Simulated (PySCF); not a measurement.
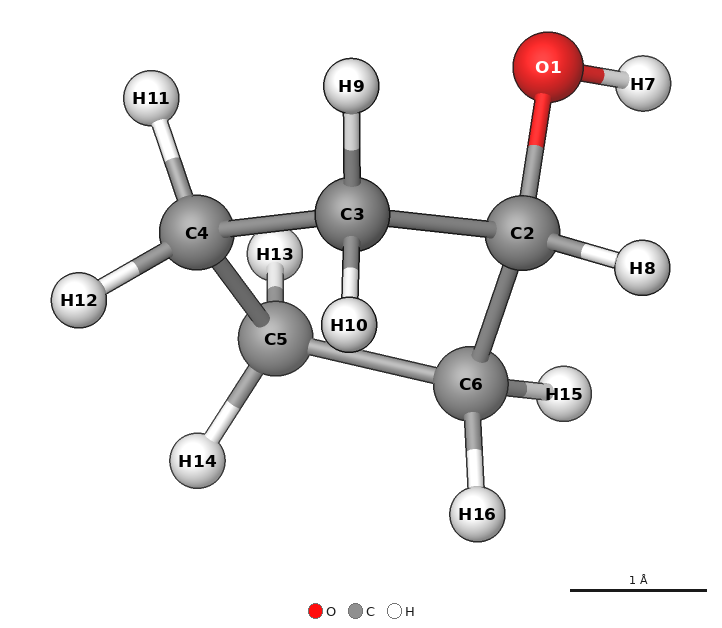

Computed geometry: PBE0-D3(BJ)/def2-SVP optimisation. No frequency run is at hand to confirm it as a minimum.

What are the angles O1–C2–C6, C2–O1–H7, C2–C6–C5, C2–C6–H16, C3–C2–C6, C4–C3–H10, C4–C5–H13, C4–C5–H14, C5–C4–H12, C5–C6–H15, C5–C6–H16, C6–C5–H13?

| angle | degrees |
| --- | --- |
| O1–C2–C6 | 111.6 |
| C2–O1–H7 | 108.0 |
| C2–C6–C5 | 103.9 |
| C2–C6–H16 | 108.9 |
| C3–C2–C6 | 102.2 |
| C4–C3–H10 | 111.0 |
| C4–C5–H13 | 110.1 |
| C4–C5–H14 | 112.8 |
| C5–C4–H12 | 112.4 |
| C5–C6–H15 | 113.6 |
| C5–C6–H16 | 110.9 |
| C6–C5–H13 | 110.0 |

Run time: the PBE0-D3(BJ)/def2-SVP geometry optimisation behind this (16 atoms in its input) took 35 s of wall time on one thread (processor not recorded).
